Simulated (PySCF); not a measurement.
## Electronic structure of C12H24O2Si (SMILES C=C[Si](C=C)(OC(C)(C)C)OC(C)(C)C) in real space

Input file:

```
{"job": {"kind": "nmr", "xc": "PBE0", "basis": "pcSseg-1"}, "charge": 0, "multiplicity": 1}
Si     0.637613     0.477758     0.407129
C      0.697776     0.506254     2.272733
C      1.717557     1.028114     2.964851
H     -0.138681     0.069786     2.835822
H      2.581688     1.479254     2.462773
H      1.740578     1.037295     4.060725
C      2.328710     0.837001    -0.291010
C      2.539463     1.820167    -1.174179
H      3.189423     0.236346     0.032935
H      1.711859     2.450679    -1.516407
H      3.532518     2.036420    -1.585289
O     -0.336839     1.661587    -0.212156
C     -1.749018     1.744418    -0.373363
C     -2.461117     1.102340     0.814484
C     -2.073673     3.230618    -0.451216
C     -2.124493     1.035321    -1.671682
H     -3.552755     1.188811     0.707123
H     -2.208977     0.032705     0.880906
H     -2.167126     1.596321     1.753115
H     -1.768421     3.734207     0.477885
H     -3.151073     3.393611    -0.604149
H     -1.526976     3.692570    -1.286573
H     -1.850746    -0.027444    -1.609811
H     -1.579646     1.484655    -2.515379
H     -3.204249     1.116586    -1.870022
O     -0.016265    -0.976536    -0.077367
C      0.525322    -2.276086    -0.268565
C      1.477385    -2.633041     0.870000
C     -0.666159    -3.226104    -0.276688
C      1.248253    -2.313232    -1.612232
H      1.868692    -3.654089     0.746766
H      2.337778    -1.946620     0.900548
H      0.960778    -2.573721     1.839274
H     -1.198942    -3.172063     0.684287
H     -0.346046    -4.265587    -0.443349
H     -1.368321    -2.942843    -1.074513
H      2.091104    -1.606265    -1.621328
H      0.557573    -2.027462    -2.419439
H      1.637742    -3.320529    -1.824708
```

Run with:

```sh
OMP_NUM_THREADS=2 python probes_run.py task.json out
```

Geometry: PBE0-D3(BJ)/def2-SVP.

Theory: PBE0/pcSseg-1, SCF density, gas phase, non-relativistic in PySCF 2.14.0.

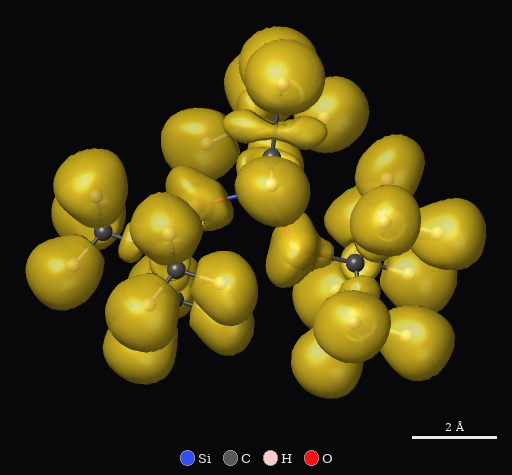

Figure 1. Isosurface of the electron localisation function at 0.75 (yellow), seen across its widest extent. Only the valence region is drawn (cores and ρ < 0.01 e/Å³ removed).

Question: Describe the localisation domains.

Answer: At this value the surface marks out eight regions between bonded C–C atoms (shared pairs), two regions between bonded C–Si atoms (shared pairs), 24 regions around hydrogen nuclei and two regions on O in which the atom's valence shell and bonds are merged.


C–C (1.34 Å): the ELF peaks at about 0.90 between the atoms: a multiple bond. C–O (1.42 Å): the ELF peaks at about 0.90 between the atoms; a shared but strongly polarised pair.

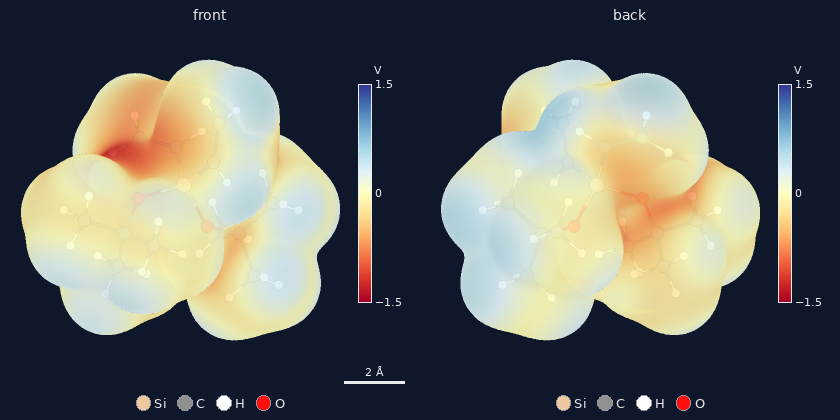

Figure 2. The molecular electrostatic potential painted on the density surface at 0.001 e/bohr³, seen from the front and from behind; red is negative and blue positive.

Question: Where is the surface potential most negative and most positive?

Answer: The most negative region (about −1.2 V) lies over O12, the most positive (about +0.6 V) over H9, H11, H31 and H32. O12 is a likely acceptor of a hydrogen bond.

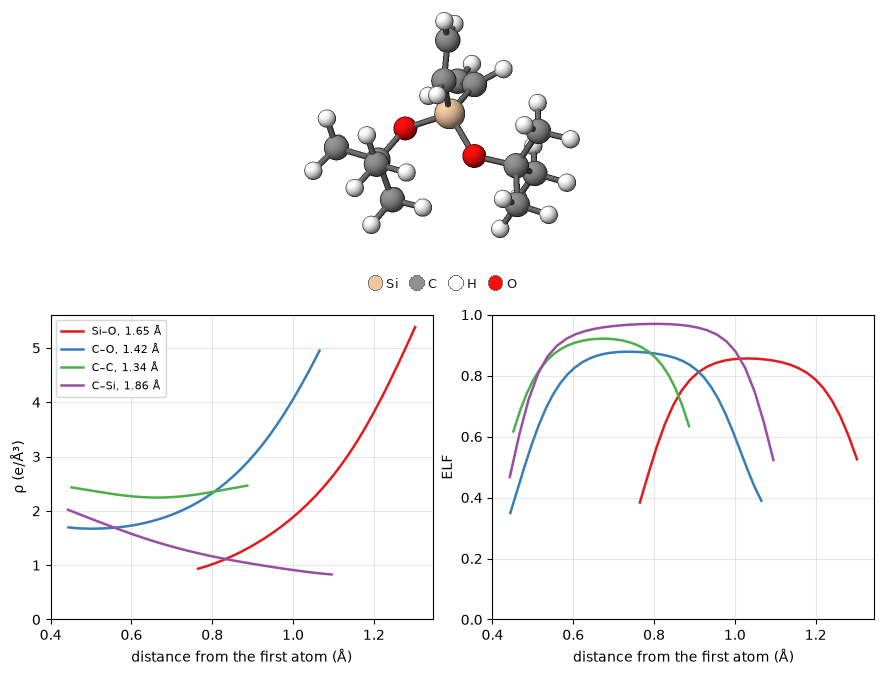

Figure 3. Total electron density and ELF along straight lines between neighbouring atoms. The curves leave out the atomic cores. The structure is drawn too.

Question: What kind of bonding do the profiles show?

Answer: Si–O (1.65 Å): ρ at the midpoint is about 1.1 e/Å³; the ELF peaks at about 0.85 between the atoms; a shared but strongly polarised pair.
C–O (1.42 Å): the density is about 2 e/Å³ at the midpoint, with its minimum of 1.7 e/Å³ about 0.5 Å from C; the ELF peaks at about 0.90 between the atoms; a polar covalent bond.
C–C (1.34 Å): ρ is about 2.2 e/Å³ halfway; the ELF peaks at about 0.90 between the atoms (a short, multiple covalent bond).
C–Si (1.86 Å): ρ at the midpoint is about 0.99 e/Å³; the ELF peaks at about 0.95 between the atoms: a covalent bond.

Time and hardware: the PBE0/pcSseg-1 NMR shielding run behind this (39 atoms in its input) needed 1.9 min of wall time on 2 threads of Intel Xeon 6975P-C, with a peak memory of 3.1 GiB. The host was shared, so the time is rough.
